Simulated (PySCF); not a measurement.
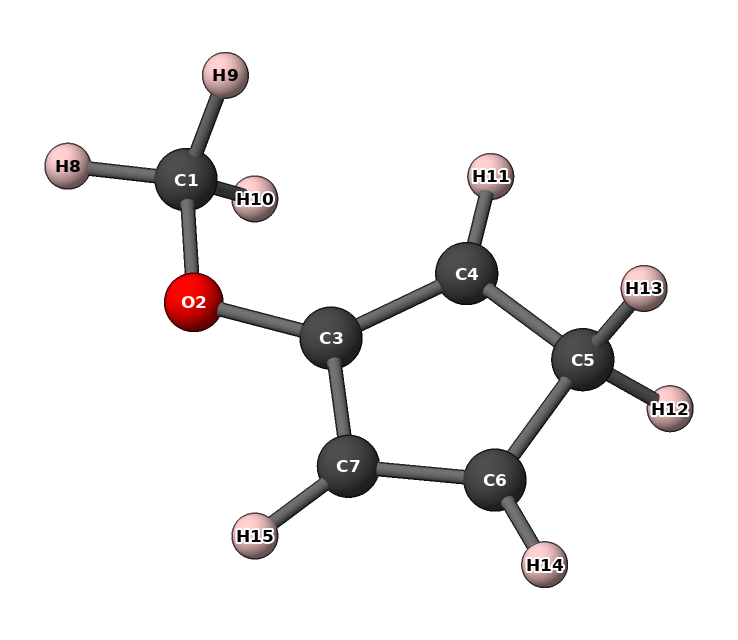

The questions are on isotropic NMR shieldings of the C atoms. The geometry was computed by an optimisation with PBE0-D3(BJ)/def2-SVP. No frequency run is at hand to confirm it as a minimum. Method: GIAO PBE0/pcSseg-1 NMR shielding, non-relativistic, IEF-PCM chloroform (PySCF 2.14.0).

Give the isotropic NMR shieldings of the C atoms atom by atom.

```
atom  σ (ppm)
  C1    128.3
  C3     14.5
  C4     84.9
  C5    143.2
  C6     40.0
  C7     47.2
```

Timing: the PBE0/pcSseg-1 NMR shielding run behind this (15 atoms in its input) needed 18 s (wall time) on one thread of Intel Xeon Platinum 8488C, with a peak memory of 0.87 GiB. The host was shared, so the time is rough.
